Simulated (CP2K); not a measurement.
**PM3 run of CH7BNP (SMILES CB(N)P)**

Aim: the energy difference between two shapes of CH7BNP at PM3, from 2 runs. 

The calculation is run with CP2K 2026.2.

3 further runs of the same task are left out: 3 set aside as unsound or not needed.

**1. The system as given**

CH7BNP has 11 atoms, charge 0, and is taken as a singlet. SMILES: `CB(N)P`. The shape is that of a PBE0-D4/def2-TZVP optimisation. This is one conformer, not always the lowest.

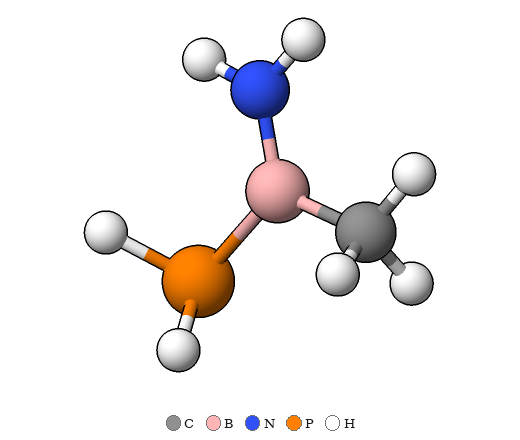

The structure, seen from a chosen angle (carbon grey, boron pink, nitrogen blue, phosphorus orange, hydrogen white).

**2. Energy and gradient at PM3**

qs.inp reads:

```
&GLOBAL
  PROJECT_NAME qs
  RUN_TYPE ENERGY_FORCE
  PRINT_LEVEL MEDIUM
&END

&FORCE_EVAL
  METHOD QUICKSTEP
  &DFT
    ! Quickstep
    &QS
      METHOD PM3
      EPS_DEFAULT 1.0E-10
      &SE
        &COULOMB
          CUTOFF [angstrom] 50
          RC_RANGE [angstrom] 0
        &END
        &EXCHANGE
          CUTOFF [angstrom] 50
          RC_RANGE [angstrom] 0
        &END
      &END
    &END
    ! no periodic images
    &POISSON
      PERIODIC NONE
      POISSON_SOLVER ANALYTIC
    &END
    ! SCF settings
    &SCF
      SCF_GUESS ATOMIC
      EPS_SCF 1.0E-06
      MAX_SCF 100
      &DIAGONALIZATION
        ALGORITHM STANDARD
      &END
      &MIXING
        METHOD DIRECT_P_MIXING
        ALPHA 0.4
      &END
    &END
    ! extra output
    &PRINT
      &MOMENTS
        PERIODIC F
        REFERENCE COM
        MAX_MOMENT 1
      &END
      &MO ON
        ENERGIES T
        OCCUPATION_NUMBERS T
        NDIGITS 6
        &EACH
          QS_SCF 0
        &END
        ADD_LAST NUMERIC
      &END
      &HIRSHFELD OFF
      &END
    &END
  &END
  &SUBSYS
    ! box in angstrom
    &CELL
      ABC 19.9 19.2 20.4
      PERIODIC NONE
    &END
    &COORD
      UNIT bohr
      C     -2.0658486     1.7434613    -0.2418849
      B      0.0054802    -0.3397728     0.2114604
      N      0.8071020    -0.9371152     2.6482622
      P      1.2678173    -2.2769310    -2.6250186
      H     -3.5970937     1.0453965    -1.4431838
      H     -2.9045091     2.4553212     1.5085684
      H     -1.2464634     3.3572874    -1.2457075
      H      2.1431384    -2.2283650     3.0443488
      H      0.0818251    -0.0941084     4.1921684
      H      3.7930583    -2.6329554    -1.7929721
      H      1.8392704    -0.1997441    -4.2167349
    &END
    &TOPOLOGY
      &CENTER_COORDINATES
      &END
    &END
  &END
  &PRINT
    &FORCES ON
    &END
  &END
&END
```

Command:

```
$ OMP_NUM_THREADS=1 cp2k.psmp -i qs.inp -o qs.out
```

What it wrote:

```text
CP2K| version string:                                       CP2K version 2026.2
[...]
 GLOBAL| Method name                                                        CP2K
[...]
 GLOBAL| Run type                                                   ENERGY_FORCE
[...]
                             - Atoms:                                         11
[...]
                             - Spherical basis functions:                     23
[...]
 Number of electrons:                                                         24
[...]
     1 P_Mix/Diag. 0.40E+00    0.0     0.90036490       -14.8987564294 -1.49E+01
[...]
    21 DIIS/Diag.  0.18E-06    0.0     0.00000049       -20.9170464306 -1.61E-12
  *** SCF run converged in    21 steps ***
  Core-core repulsion energy [eV]:                           1363.43446237675471
  Core Hamiltonian energy [eV]:                              -832.96305828460174
  Two-electron integral energy [eV]:                        -2199.30636731963250
  Electronic energy [eV]:                                   -1932.61624194441788
  Total energy [eV]:                                         -569.18177956766340
  Atomic reference energy [eV]:                               567.71360931444974
  Heat of formation [kcal/mol]:                               -33.85681303207242
[...]
 SE_DIPOLE| Moment [Debye]         -1.01773810      -1.08267153      -2.75399682
 SE_DIPOLE| Derivative [a.u.]       0.00000000       0.00000000       0.00000000
 ENERGY| Total FORCE_EVAL ( QS ) energy [hartree]            -20.917046430570664
 FORCES| Atomic forces [hartree/bohr]
 FORCES|   Atom     x               y               z               |f|
 FORCES|      1  3.30942642E-03 -1.10340565E-03 -4.40044235E-03   5.61548753E-03
 FORCES|      2  7.35591912E-03 -1.29254125E-02  3.05064609E-03   1.51816428E-02
 FORCES|      3  2.00202579E-04  2.15477257E-03  3.09977022E-04   2.18614081E-03
 FORCES|      4  7.87965879E-03  2.54517381E-02  1.45518744E-02   3.03584757E-02
 FORCES|      5  4.60006413E-04 -3.44259201E-03  1.69653801E-03   3.86539608E-03
 FORCES|      6  1.39195045E-03 -2.01327838E-03  1.10632560E-03   2.68603281E-03
 FORCES|      7  2.75185606E-03 -6.43517408E-04  1.63812717E-03   3.26654053E-03
 FORCES|      8 -1.02776992E-02  8.69346821E-03 -6.59515896E-03   1.49901172E-02
 FORCES|      9  3.21723865E-03 -5.16960897E-03 -1.40670095E-02   1.53282823E-02
 FORCES|     10 -1.19998456E-02  5.57112399E-05 -2.93757715E-03   1.23543012E-02
 FORCES|     11 -4.28871363E-03 -1.10578752E-02  5.64669960E-03   1.31360148E-02
 FORCES| Sum    -1.26287869E-15 -5.55111512E-16  3.88578059E-16
 FORCES| Total atomic force                                       1.43317978E-15
[...]
```

Run time: 0.26 s. Hardware: 1 thread of Arm Neoverse V1, shared host.

**3. The distorted shape at the same level**

molecule.inp reads:

```
&GLOBAL
  PROJECT molecule
  RUN_TYPE ENERGY_FORCE
  PRINT_LEVEL MEDIUM
&END

&FORCE_EVAL
  METHOD QUICKSTEP
  &DFT
    CHARGE 0
    MULTIPLICITY 1
    # Quickstep
    &QS
      METHOD PM3
      EPS_DEFAULT 1.0E-10
      &SE
        &COULOMB
          CUTOFF [angstrom] 50
          RC_RANGE [angstrom] 0
        &END
        &EXCHANGE
          CUTOFF [angstrom] 50
          RC_RANGE [angstrom] 0
        &END
      &END
    &END
    &POISSON
      PERIODIC NONE
      POISSON_SOLVER ANALYTIC
    &END
    &SCF
      SCF_GUESS ATOMIC
      EPS_SCF 1.0E-06
      MAX_SCF 100
      &DIAGONALIZATION
        ALGORITHM STANDARD
      &END
      &MIXING
        METHOD DIRECT_P_MIXING
        ALPHA 0.4
      &END
    &END
    # extra output
    &PRINT
      &MOMENTS
        PERIODIC F
        REFERENCE COM
        MAX_MOMENT 1
      &END
      &MO ON
        ENERGIES T
        OCCUPATION_NUMBERS T
        NDIGITS 6
        &EACH
          QS_SCF 0
        &END
        ADD_LAST NUMERIC
      &END
      &HIRSHFELD OFF
      &END
    &END
  &END
  &SUBSYS
    &CELL
      ABC [angstrom] 19.9 19.2 20.4
      PERIODIC NONE
    &END
    &COORD
      UNIT bohr
      C     -2.0734774     1.7549036    -0.2612244
      B     -0.0163348    -0.3291544     0.1964748
      N      0.8329421    -0.9351555     2.6955507
      P      1.2727532    -2.2651731    -2.5726013
      H     -3.6756874     1.0299952    -1.4570601
      H     -2.8854984     2.4701895     1.4844233
      H     -1.2325247     3.4523407    -1.2544493
      H      2.1892817    -2.1923147     3.0818580
      H      0.0775884    -0.0540783     4.2027131
      H      3.7857677    -2.6285221    -1.8379438
      H      1.8529842    -0.1162937    -4.1836004
    &END
    &TOPOLOGY
      &CENTER_COORDINATES
      &END
    &END
  &END
  &PRINT
    &FORCES ON
    &END
  &END
&END
```

Command:

```
$ OMP_NUM_THREADS=1 cp2k.psmp -i molecule.inp -o molecule.out
```

What it wrote:

```text
CP2K| version string:                                       CP2K version 2026.2
[...]
 GLOBAL| Method name                                                        CP2K
[...]
 GLOBAL| Run type                                                   ENERGY_FORCE
[...]
                             - Atoms:                                         11
[...]
                             - Spherical basis functions:                     23
[...]
 Number of electrons:                                                         24
[...]
     1 P_Mix/Diag. 0.40E+00    0.0     0.90262664       -14.9400347529 -1.49E+01
[...]
    21 DIIS/Diag.  0.18E-06    0.0     0.00000058       -20.9132660047 -1.71E-12
  *** SCF run converged in    21 steps ***
  Core-core repulsion energy [eV]:                           1357.59952445209638
  Core Hamiltonian energy [eV]:                              -833.51683798497413
  Two-electron integral energy [eV]:                        -2186.32319082990080
  Electronic energy [eV]:                                   -1926.67843339992464
  Total energy [eV]:                                         -569.07890894782804
  Atomic reference energy [eV]:                               567.71360931444974
  Heat of formation [kcal/mol]:                               -31.48455999491067
[...]
 SE_DIPOLE| Moment [Debye]         -0.99049595      -1.08994844      -2.57325381
 SE_DIPOLE| Derivative [a.u.]       0.00000000       0.00000000       0.00000000
 ENERGY| Total FORCE_EVAL ( QS ) energy [hartree]            -20.913266004688051
 FORCES| Atomic forces [hartree/bohr]
 FORCES|   Atom     x               y               z               |f|
 FORCES|      1 -9.70247911E-04  7.78889751E-03 -2.21215869E-02   2.34728122E-02
 FORCES|      2  1.66199116E-02 -1.70526914E-02  2.42154765E-02   3.39618175E-02
 FORCES|      3 -1.24937532E-02  1.21830742E-02 -2.19821868E-02   2.80666653E-02
 FORCES|      4  6.96884801E-03  2.99414569E-02  3.80286270E-03   3.09760786E-02
 FORCES|      5  1.66787936E-02  5.68705550E-03  1.06416295E-02   2.05856512E-02
 FORCES|      6 -9.77712520E-04 -1.08082462E-03  4.56938968E-03   4.79618866E-03
 FORCES|      7 -7.44685785E-03 -1.99871622E-02  8.68015041E-03   2.30279690E-02
 FORCES|      8 -8.49121217E-03  6.66594263E-03 -4.40431638E-03   1.16590513E-02
 FORCES|      9  5.51725772E-03 -7.17578163E-03 -1.22899879E-02   1.52635441E-02
 FORCES|     10 -9.37425745E-03 -2.00352478E-04  5.22345884E-05   9.37654373E-03
 FORCES|     11 -6.03076992E-03 -1.67696143E-02  8.83633460E-03   1.98914796E-02
 FORCES| Sum    -7.28583860E-17  8.81239526E-16  4.16333634E-16
 FORCES| Total atomic force                                       9.77356200E-16
[...]
```

Run time: 0.26 s. Hardware: 1 thread of Arm Neoverse V1, shared host.

**4. Outcome**

Level: PM3.

| quantity | value |
| --- | --- |
| first shape: total energy | -20.91705 Eh |
| first shape: dipole moment | 3.13 D |
| first shape: HOMO energy | -8.67 eV |
| first shape: heat of formation at this unrelaxed shape | -33.9 kcal/mol |
| first shape: largest force on an atom | 1.561 eV/Å |
| distorted shape: total energy | -20.91327 Eh |
| distorted shape: dipole moment | 2.96 D |
| distorted shape: HOMO energy | -8.69 eV |
| distorted shape: heat of formation at this unrelaxed shape | -31.5 kcal/mol |
| distorted shape: largest force on an atom | 1.746 eV/Å |
| energy change with the atoms displaced | 0.103 eV |

In words: With the atoms displaced the energy rises by 0.10 eV (2.4 kcal/mol). The first shape isn't relaxed at this level, so the change isn't measured from a minimum. The largest force (first shape) is 1.56 eV/Å: the shape isn't a stationary point for this species at this level.
